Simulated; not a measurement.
# Decaying states in the gap of BaLiClF2, part 2 of 3

Aim: relax a made-up compound, BaLiClF2, and see how good a tunnel barrier it would be. It is built by putting Cl for part of the F in the BaLiF3 structure of space group Pm-3m, with the volume rescaled by atomic radii. The parent structure comes from the Materials Project.

r2SCAN DFT, plane waves, PAW files (the session's first sound run).

So far. Step 2 (Relaxing the new crystal): The largest force component on a free atom ends at 1.0e-29 eV/Å.

The structure was built from a prototype and need not be the compound's stable phase.

## 3. The bulk crystal and its band edges

The energy window and the wavevectors of the next steps follow from the band edges, so these are searched first, off the mesh as well.

The input, input.yaml:

```yaml
crystal:
  lattice:
    - [4.3140782663, 0.0, 0.0]
    - [0.0, 4.4439671074, 0.0]
    - [0.0, 0.0, 4.3140782663]
  atoms:
    - { symbol: Ba, position: [0.0, 0.0, 0.0] }
    - { symbol: Li, position: [0.5, 0.5, 0.5] }
    - { symbol: F, position: [0.0, 0.5, 0.5] }
    - { symbol: F, position: [0.5, 0.5, 0.0] }
    - { symbol: Cl, position: [0.5, 0.0, 0.5] }
kpoints:
  mp_grid: { grid: [6, 6, 6] }
  band_path: { path: [VBM, CBM], npoints: 30 }
scf:
  occupations: { method: fixed }
hamiltonian:
  xc: r2scan
output:
  eigenvalues: true
  write_potential: true
  write_density: true
  volumetric_format: npy
  elf: true
```

Launch:

```bash
> dft run input.yaml --threads 2 --pin off --max-ram 4096MiB --backend cpu --events-out ev --progress --plain --runs-dir out
```

Numbers of over 12 decimals in the logs are rounded to 6 here.

What it wrote:

```text
[...]
Crystal: 5 atoms, lattice volume = 82.708 Å³
Basis set: ecut = 500 eV, 2097 PW (Γ), exchange–correlation on 128×144×128 points (64 copies of the dense FFT grid, shifted against one another)
Bands: 22, of which v1, the nominal top of the filled ones, is band 17 counted from 1 (16 counted from 0)
Symmetry: 16 space group operations
[...]
k-points: 40 of 216
[...]
SCF iter   1: F=—  HF=-8882.711013 eV  |F-HF|=—  |Δ(HF+E_count)|=         —  Δρ=8.84e-3  dr2=7.12e-2  dr2_τ=5.99e-2  ethr=1.77e-3  ⟨swp⟩=5.3  Hψ=4033  notcnv=0  defer=114
[...]
SCF iter   7: F=-8882.799118 eV  HF=-8882.799118 eV  |F-HF|=1.16e-9  |Δ(HF+E_count)|=   2.36e-8  Δρ=2.09e-6  dr2=5.37e-9  dr2_τ=8.74e-10  ethr=2.94e-10  ⟨swp⟩=2.5  Hψ=2052  notcnv=0
SCF 1 converged in 7 iterations: F = -8882.799118 eV  dr2 = 5.37e-9
[...]
NSCF: frozen V_eff on 40 k-points
[...]
SCF converged after 7 iterations
Free energy (F): -8882.799118 eV
[...]
Internal energy: -8882.799118 eV  (E = F + TS)
E sigma→0 (E₀):  -8882.799118 eV
Fermi energy:    3.973985 eV
[...]
--- Band table (eV; the first three rows and the last of 40) ---
  k-point 0: bands = [... 13 lower, 3.1527, 3.8224, 3.8224, 3.9535, 9.2011, 10.4369, 11.4136, 11.6790, ... 1 higher]
  k-point 1: bands = [... 13 lower, 3.0843, 3.5724, 3.7321, 3.8730, 9.6948, 10.7107, 12.0381, 12.3327, ... 1 higher]
  k-point 2: bands = [... 13 lower, 3.0505, 3.1396, 3.5470, 3.6966, 10.9856, 11.3215, 12.8499, 13.2307, ... 1 higher]
  k-point 39: bands = [... 13 lower, 3.6554, 3.9228, 3.9228, 3.9740, 10.7040, 10.7040, 12.4501, 13.3586, ... 1 higher]
```

The job ended after 4.1 s (2 threads of AMD EPYC 9R45, shared host; peak memory 0.59 GiB; 7.8 s of CPU time).

The column dr2 measures how far the density is from self-consistency, as an energy; F and HF (Harris–Foulkes) agree once it is small.

This step gave:

* Fermi energy: 3.974 eV
* gap on the k-mesh: 5.227 eV
* gap on path: 5.227 eV, by band count; negative where bands overlap
* direct gap on path: 5.248 eV
* edge places on path: 0, 1.249 1/A along the path

Electronic bands along the path, in eV, zero at the Fermi level (highest filled level under fixed occupations); v1 is the highest filled band, c1 the lowest empty one:

```csv
point,v4,v3,v2,v1,c1,c2,c3,c4
VBM,-0.32,-0.05,-0.05,0.00,6.73,6.73,8.48,9.38
CBM,-0.82,-0.15,-0.15,-0.02,5.23,6.46,7.44,7.71
```

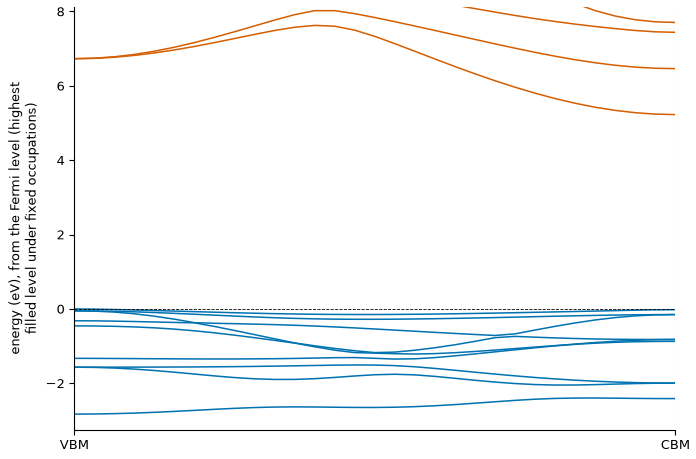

Electronic bands along the path; lines of filled and empty bands in two colours.

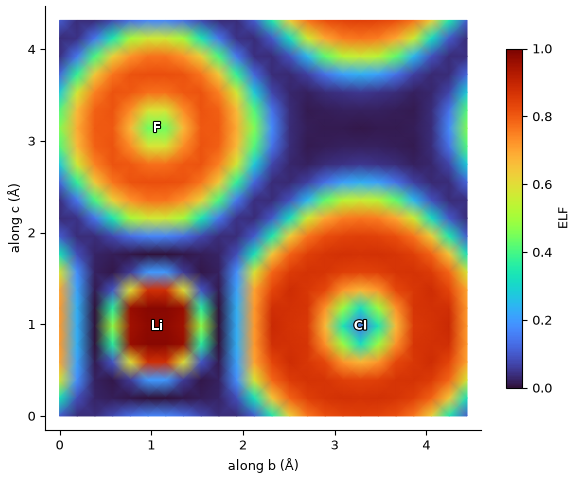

ELF in the bc plane at fractional x = 0.500, with atoms of Li and F and Cl within 0.2 Å of it. It is the smooth field of the valence electrons, not physical close to the nuclei. The map starts off the cell's origin, so that atoms lie inside it.

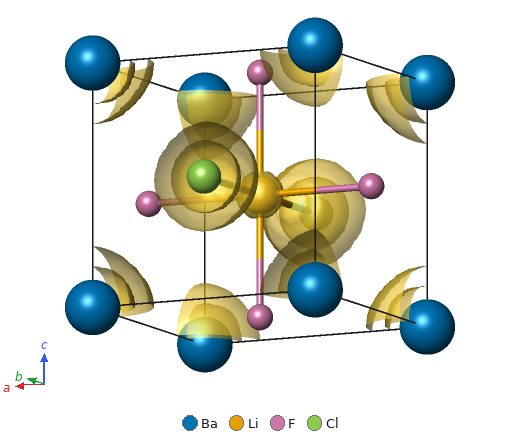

Surface of ELF = 0.85.

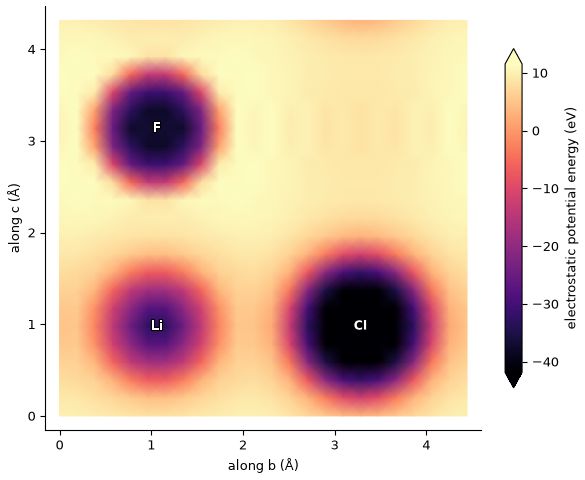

Electrostatic potential energy in the bc plane at fractional x = 0.500, with atoms of Li and F and Cl within 0.2 Å of it. With pseudopotentials it is smooth inside the atoms' cores, unlike the true potential. The map starts off the cell's origin, so that atoms lie inside it.

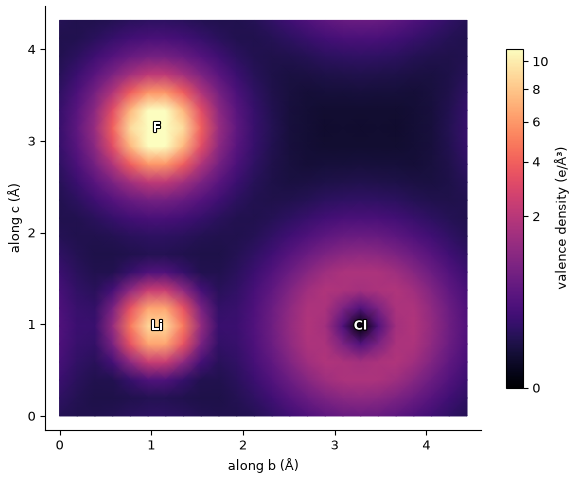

Valence density in the bc plane at fractional x = 0.500, with atoms of Li and F and Cl within 0.2 Å of it. It is the smooth field of the valence electrons, not physical close to the nuclei. The map starts off the cell's origin, so that atoms lie inside it. The colour scale is stretched toward low values.

The searched edges give 5.23 eV, as on the mesh.

## 4. Complex bands, plane (100), k-mesh 6×6×6

This step: r2SCAN DFT, plane waves, PAW files; complex bands by layer matching along the plane's normal.

The same crystal is laid in a cell whose first two vectors span the (100) plane (indices of the standard conventional cell, whose axes can be ordered otherwise than in the bulk input). At fixed energy and wavevector in the plane the solver finds all kz, real and complex. A few wavevectors are listed, (0, 0), (-0.5, -0.5) and (0.5, 0) in units of the plane's reciprocal vectors; the slowest state needn't be among them.

The input, input.yaml:

```yaml
crystal:
  lattice:
    - [4.314078266, 0.0, 0.0]
    - [0.0, 4.443967107, 0.0]
    - [0.0, 0.0, 4.314078266]
  atoms:
    - { symbol: Ba, position: [0.0, 0.0, 0.0] }
    - { symbol: Li, position: [0.5, 0.5, 0.5] }
    - { symbol: F, position: [0.0, 0.5, 0.5] }
    - { symbol: F, position: [0.5, 0.5, 0.0] }
    - { symbol: Cl, position: [0.5, 0.0, 0.5] }
kpoints:
  mp_grid: { grid: [6, 6, 6] }
scf:
  occupations: { method: fixed }
hamiltonian:
  xc: r2scan
output:
  eigenvalues: true
  transmission:
    leads: [[0, 0]]
    kpoints: [[0.0, 0.0], [-0.5, -0.5], [0.5, 0.0]]
    e_range: [-1.0, 6.23]
    de: 0.18
```

What it wrote:

```text
[...]
Crystal: 5 atoms, lattice volume = 82.708 Å³
Basis set: ecut = 500 eV, 2097 PW (Γ), exchange–correlation on 128×144×128 points (64 copies of the dense FFT grid, shifted against one another)
Bands: 22, of which v1, the nominal top of the filled ones, is band 17 counted from 1 (16 counted from 0)
Symmetry: 16 space group operations
[...]
k-points: 40 of 216
[...]
SCF iter   1: F=—  HF=-8882.711012 eV  |F-HF|=—  |Δ(HF+E_count)|=         —  Δρ=8.84e-3  dr2=7.12e-2  dr2_τ=5.99e-2  ethr=1.77e-3  ⟨swp⟩=5.3  Hψ=4033  notcnv=0  defer=114
[...]
SCF iter   7: F=-8882.799118 eV  HF=-8882.799118 eV  |F-HF|=1.12e-9  |Δ(HF+E_count)|=   2.35e-8  Δρ=2.07e-6  dr2=5.27e-9  dr2_τ=8.56e-10  ethr=2.94e-10  ⟨swp⟩=10.2  Hψ=5032  notcnv=0
SCF 1 converged in 7 iterations: F = -8882.799118 eV  dr2 = 5.27e-9
[...]
transmission: 6 of 18 steps passed
transmission: 12 of 18 steps passed
transmission: 18 of 18 steps passed
SCF converged after 7 iterations
Free energy (F): -8882.799118 eV
[...]
Internal energy: -8882.799118 eV  (E = F + TS)
E sigma→0 (E₀):  -8882.799118 eV
Fermi energy:    3.973984 eV
[...]
--- Band table (eV; the first three rows and the last of 40) ---
  k-point 0: bands = [... 13 lower, 3.1527, 3.8224, 3.8224, 3.9535, 9.2011, 10.4369, 11.4136, 11.6790, ... 1 higher]
  k-point 1: bands = [... 13 lower, 3.0843, 3.5724, 3.7321, 3.8730, 9.6948, 10.7107, 12.0381, 12.3327, ... 1 higher]
  k-point 2: bands = [... 13 lower, 3.0505, 3.1396, 3.5470, 3.6966, 10.9856, 11.3215, 12.8499, 13.2307, ... 1 higher]
  k-point 39: bands = [... 13 lower, 3.6554, 3.9228, 3.9228, 3.9740, 10.7040, 10.7040, 12.4501, 13.3586, ... 1 higher]
--- Transmission ---
  basis      : 199 plane waves across, 6 finite elements along
  points     : 3, as listed
  energies   : 41 from -1.000000 to 6.200000 eV about the Fermi level, 0.180000 eV apart; the leads are filled to 2.613581 eV, and channels, transmission and decay are at 2.600000 eV
  crystal 0  : Ba1F2Li1Cl1, at the sites [0, 0], period 4.3141 Å: whole cells are its period
    offset         : up to 0.0000 Å between an atom of the period and one for which it stands
    channels       : 0.000000e0 a spin
    conductance    : none, the energies end too early or step too widely for 300 K: set another output.transmission.e_range or a lower de, or, where they end at an eighth of basis.ecutwfc, a higher one
    slowest decay  : 0.4356 /Å at (0.0000, 0.0000)
```

The job ended after 9.4 s (2 threads; peak memory 0.8 GiB).

Numbers from this step:

```
level to which the leads are filled                       : 2.614 eV from the Fermi level
decay constant at the filling level, zone centre          : 0.4356 Å⁻¹
decay constant at the filling level, slowest listed point : 0.4356 Å⁻¹
```

K parallel (0, 0); values up to 1.5 1/Å, a degenerate pair printed once or twice; energies at which all values exceed this have no row. Table of Im kz of the slowest decaying states by energy, zero at the highest filled level on the SCF mesh:

```csv
energy (eV),decay 1 (Å⁻¹),decay 2 (Å⁻¹),decay 3 (Å⁻¹),decay 4 (Å⁻¹)
-1.000,0.193,0.210,0.767,0.982
-0.460,0.183,0.357,0.37,0.472
0.080,0.203,0.251,0.309,0.496
0.440,0.298,0.403,0.473,0.542
0.980,0.371,0.457,0.575,0.589
1.520,0.410,0.482,0.577,0.636
2.060,0.430,0.493,0.560,0.661
2.420,0.435,0.495,0.540,0.669
2.960,0.431,0.491,0.505,0.661
3.500,0.407,0.471,0.480,0.634
4.040,0.353,0.446,0.463,0.598
4.580,0.267,0.421,0.439,0.552
4.940,0.180,0.401,0.419,0.514
5.480,0.359,0.381,0.444,0.609
6.020,0.273,0.333,0.368,0.575
```

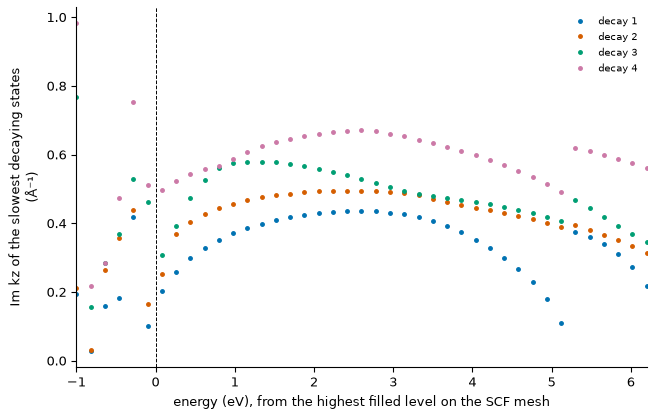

Im kz of the slowest decaying states, plotted against energy.

K parallel (-0.5, -0.5); values up to 1.5 1/Å, a degenerate pair printed once or twice; energies at which all values exceed this have no row. Table of Im kz of the slowest decaying states by energy, zero at the highest filled level on the SCF mesh:

```csv
energy (eV),decay 1 (Å⁻¹),decay 2 (Å⁻¹),decay 3 (Å⁻¹),decay 4 (Å⁻¹)
-1.00,0.120,0.180,0.326,0.887
0.08,0.165,0.188,0.299,0.384
0.98,0.398,0.450,0.489,0.565
2.06,0.496,0.536,0.559,0.619
2.96,0.531,0.554,0.592,0.610
4.04,0.531,0.539,0.557,0.612
4.94,0.472,0.478,0.521,0.615
6.02,0.316,0.328,0.470,0.597
```

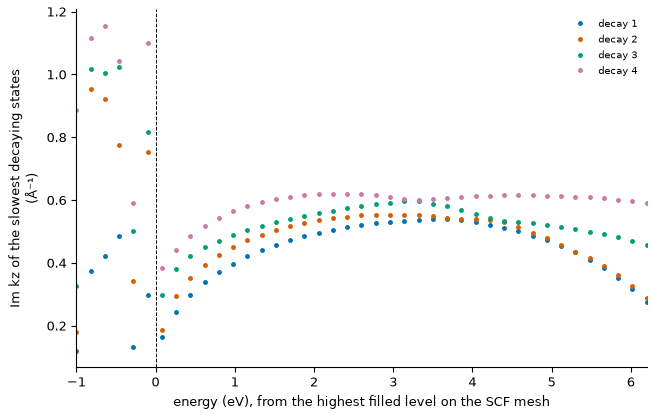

Im kz of the slowest decaying states, plotted against energy.

K parallel (0.5, 0); values up to 1.5 1/Å, a degenerate pair printed once or twice; energies at which all values exceed this have no row. Im kz of the slowest decaying states against energy, zero at the highest filled level on the SCF mesh:

```csv
energy (eV),decay 1 (Å⁻¹),decay 2 (Å⁻¹),decay 3 (Å⁻¹),decay 4 (Å⁻¹)
-1.00,0.0912,0.277,1.29,1.31
0.08,0.392,0.403,0.478,0.521
0.98,0.507,0.620,0.645,0.737
2.06,0.581,0.646,0.769,0.804
2.96,0.619,0.640,0.827,0.837
4.04,0.622,0.645,0.750,0.862
4.94,0.590,0.649,0.673,0.866
6.02,0.527,0.552,0.630,0.773
```

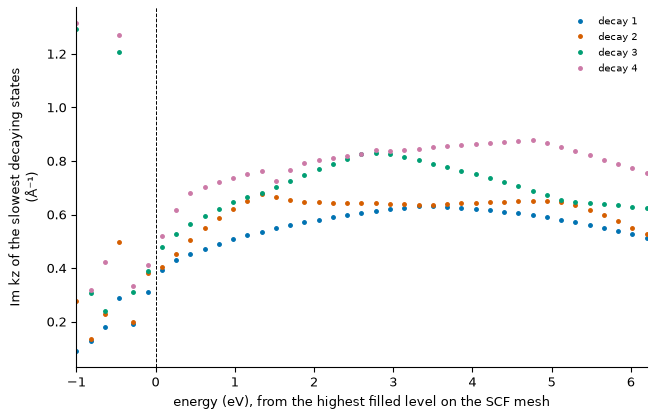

Im kz of the slowest decaying states, plotted against energy.

At the listed wavevectors the last open channel is at -0.10 eV and the next at +5.30 eV on the grid. At +2.60 eV, the grid energy nearest the filling level (the middle of the gap on the SCF mesh), the slowest state at the listed wavevectors decays with κ = 0.436 Å⁻¹, its amplitude falling by e over 2.3 Å. Through 1 nm of this crystal that state's transmission falls by exp(−2 × 0.436 Å⁻¹ × 10 Å) = 1.6e-4.

(Part 2 of 3 ends here.)

[Logs are printed without paths, hosts, clocks, repeated set-up lines and the standing remarks that a program may print on its own settings, such as how far it seeks lower states.]

[Hosts, paths, dates, database ids (printed as entryN), source tags and the programs' standing remarks are cut or masked in the printed files.]
